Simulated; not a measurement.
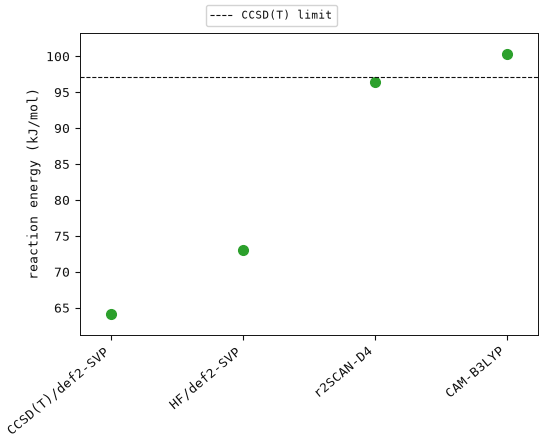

Electronic reaction energy of SiH₃TeOF (O[SiH](F)[TeH]) + GaHF₂ ([F][GaH][F]) → SiH₄TeO (O[SiH2][TeH]) + GaF₃ ([F][Ga]([F])[F]) (SMILES in brackets) at several levels (functionals in def2-TZVPP unless a basis is named), isolated molecules at PBE0-D4 triple-zeta geometries, minima by their frequencies, no zero-point or thermal terms. The line is frozen-core CCSD(T) at the basis limit (MP2 extrapolated from triple and quadruple zeta, plus CCSD(T) less MP2 in a smaller set). No dispersion term is added to CAM-B3LYP. The distance of CCSD(T)/def2-SVP and HF/def2-SVP to the limit includes basis error. Core potentials past Kr. The limit lies 9.5 kJ/mol from CCSD(T)/def2-TZVPP, so the line itself is uncertain by a part of that.

What range do the values span, the line included?

From 64.1 kJ/mol (CCSD(T)/def2-SVP) to 100.4 kJ/mol (CAM-B3LYP).

What do zero-point energy and temperature add?

Zero-point change 0.4 kJ/mol; at 298.15 K and 1 bar the CCSD(T) limit plus thermal terms gives an enthalpy of reaction of 98.3 and a free energy of 98.8 kJ/mol (harmonic PBE0-D4 modes, ideal gas).

Note: no scalar relativity up to krypton; outer-core shells are correlated without core-valence functions, which makes the correlated values less sure; spin-orbit coupling is left out, and with Te it can shift these values.
